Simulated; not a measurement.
# States layer by layer in 2H-WSeTe bilayer, 2H (AA')

The density of states of 2H-WSeTe bilayer, 2H (AA'), projected onto the atoms of each layer (PBE-D3(BJ), 48 × 48 k-points in the plane). Symbols along the top name the layers, the dashed line is the valence edge. The brightest or darkest 1 % of values share one colour.

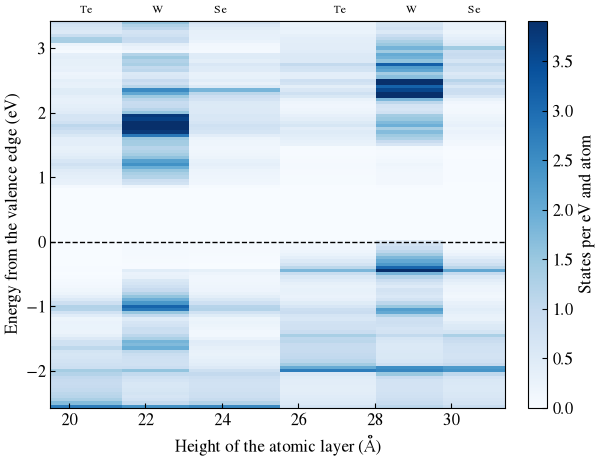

On this mesh of k-points the gap is 0.84 eV, and no layer has states in it. In the top 1 eV of the valence band the W layer at 29.0 Å has the most states per atom (1.27 per eV), in the lowest 1 eV of the conduction band the W layer at 22.3 Å (1.79). Spin–orbit coupling is left out. Whether such a sheet can be made isn't tested here.

Unless a measurement is named, the values are calculated.

Measured cost: 7.4 min on 4 threads of Arm Neoverse V1, shared host (SCF, bands and DOS, PBE-D3(BJ), TeWSe, 6 atoms, k-mesh 48×48×1, cutoff 420 eV).
